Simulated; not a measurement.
**H4OSi2 (SMILES [SiH]O[SiH3]): density, localisation and related maps**

The calculation's input:

```
crystal:
  periodic: [false, false, false]
  atoms:
    - { symbol: Si, position_ang: [-1.7388, -1.31, -0.0748] }
    - { symbol: O, position_ang: [-0.1836, -0.9225, 0.1152] }
    - { symbol: Si, position_ang: [0.7905, 0.3907, 0.2611] }
    - { symbol: H, position_ang: [-2.2072, -0.5792, -1.3147] }
    - { symbol: H, position_ang: [0.7703, 1.2125, -0.9703] }
    - { symbol: H, position_ang: [0.3898, 1.2165, 1.4381] }
    - { symbol: H, position_ang: [2.2402, -0.0761, 0.4996] }
basis:
  gaussian: { orbitals: "6-31G" }
hamiltonian:
  xc: blyp
  dispersion: d4
relax:
  f_tol: 0.02
  max_steps: 40
scf:
  lower_state_search: "off"
output:
  orbitals: {}
```

Launched as:

```sh
dft run input.yaml --threads 1 --pin off --max-ram 2048MiB --backend cpu --events-out ev --progress --plain --runs-dir out
```

The fields are those of the run's last geometry, not of the input's.

Computed with an electronic-structure code, RKS BLYP-D4/6-31G.

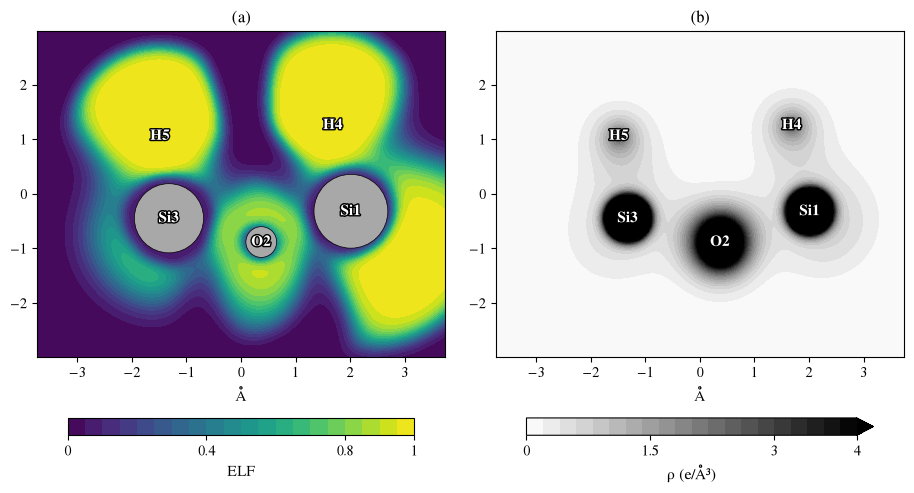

Figure 1. (a) electron localisation function; (b) total electron density on the plane of atoms O2, Si3 and H5. Grey discs cover the atomic cores in the ELF map.

What does the map show?

Answer. The plane passes through Si, O and H nuclei.
Si–O (1.74 Å): ρ is about 0.76 e/Å³ halfway; the ELF peaks at about 0.80 between the atoms: a shared but strongly polarised pair.
Si–H (1.52 Å): ρ is about 0.66 e/Å³ halfway; the ELF climbs to about 1 towards the hydrogen, as it does in any bond to H.
The ELF also peaks beside O2 and Si1, away from the bonds: lone-pair regions.

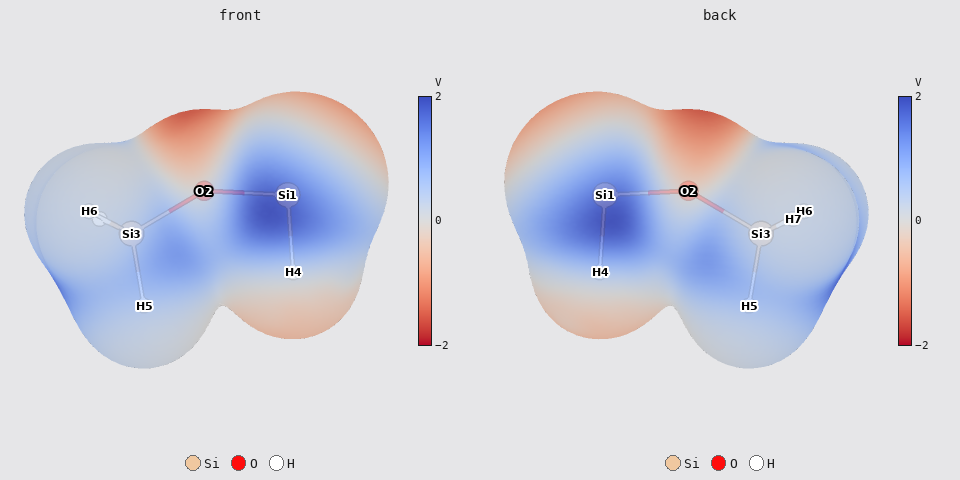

Figure 2. The electrostatic potential painted on the density surface at 0.002 e/bohr³, seen from the front and from behind; the colour scale runs from red (negative) to blue (positive).

Which sites attract a positive test charge, and which a negative one?

Answer. A positive charge is drawn to the negative regions and a negative charge to the positive ones. The most negative region (about −1.5 V) lies over O2, the most positive (about +1.9 V) over Si1. O2 is a likely acceptor of a hydrogen bond.

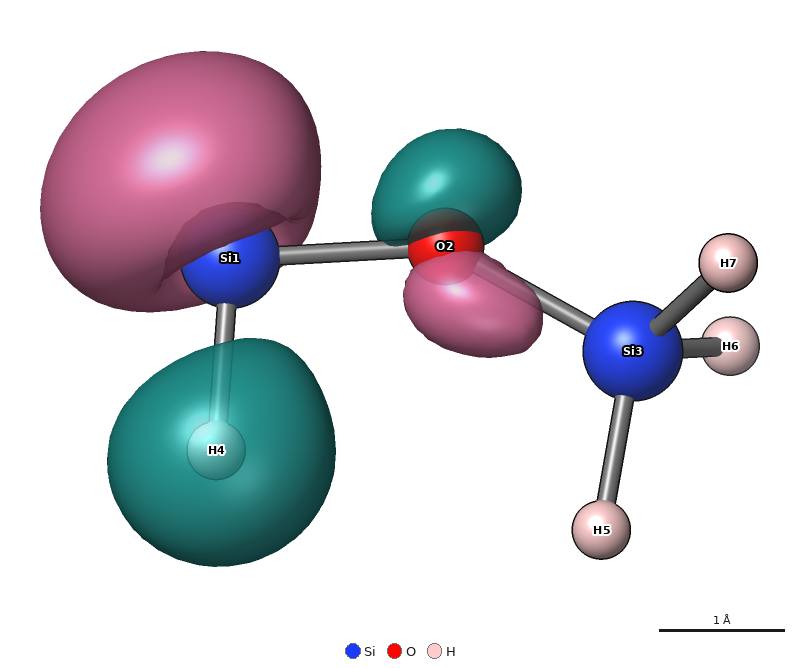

Figure 3. The HOMO at ±0.15 Å⁻³ᐟ² (teal and pink are the two phases), seen at an oblique angle.

Where does this orbital lie, and at what energy?

Answer. It lies mainly on Si1 (about 60 %), H4 (about 25 %) and O2 (about 15 %). Its energy is −5.26 eV.

Time and hardware: the BLYP-D4/6-31G relaxation behind this (7 atoms in its input) took 18 s of wall time on one thread of Arm Neoverse N1, with a peak memory of 0.099 GiB. The host was shared, and the program was a development build.
